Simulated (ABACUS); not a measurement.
System: Ta$_{3}$AsAu$_{2}$O$_{13}$, space group P1, 19 atoms in the cell; a = 5.72 Å, b = 6.39 Å, c = 8.47 Å, α = 80.92°, β = 88.19°, γ = 78.31°. A Hubbard U on Au d and Ta d is varied. Computed with ABACUS: PBE, PseudoDojo NC SR 0.4.1 PBE standard, DZP LCAO (the cutoffs set its grid) basis, no spin polarisation, no spin-orbit coupling, 2×2×2 k mesh.

How will the gap change from U = 0 to 8 eV?

The gap goes from 1.20 eV at U = 0 eV to 1.49 eV at U = 8 eV. For each eV of U it grows by 0.07 eV at first and by 0.02 eV at the end.

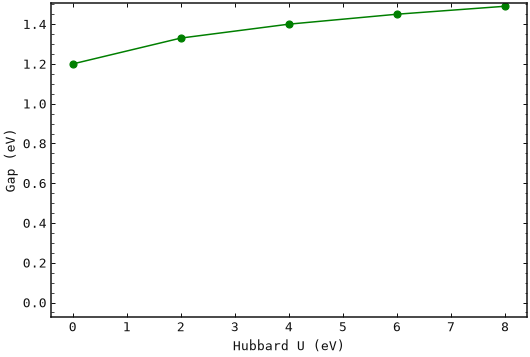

Band gap on the k mesh against U.

| U (eV) | gap (eV) |
| --- | --- |
| 0 | 1.20 |
| 2 | 1.33 |
| 4 | 1.40 |
| 6 | 1.45 |
| 8 | 1.49 |

The k mesh is coarse, so the values aren't converged. The atomic orbitals were generated for these runs and aren't a published set. The basis of atomic orbitals isn't converged, which shifts gaps and empty levels. Spin-orbit coupling is left out, which matters for Au, Ta and As. The cell was built by a generator and needn't be a form met in nature. U = 6 eV and U = 8 eV: forces of over 1 eV/Å show positions far from the minimum, so gaps and moduli don't describe the material at rest. LDA, GGA and most meta-GGA functionals understate gaps. The size of a U depends on the program's projectors, so values don't carry over to other programs.

Cost: 5 timed runs behind this (inputs of 19 atoms) took 42 to 49 s of wall time each (median 46 s), on 8 MPI ranks of Intel Xeon Platinum 8259CL (Skylake/Cascade Lake). The hosts were shared with other jobs.
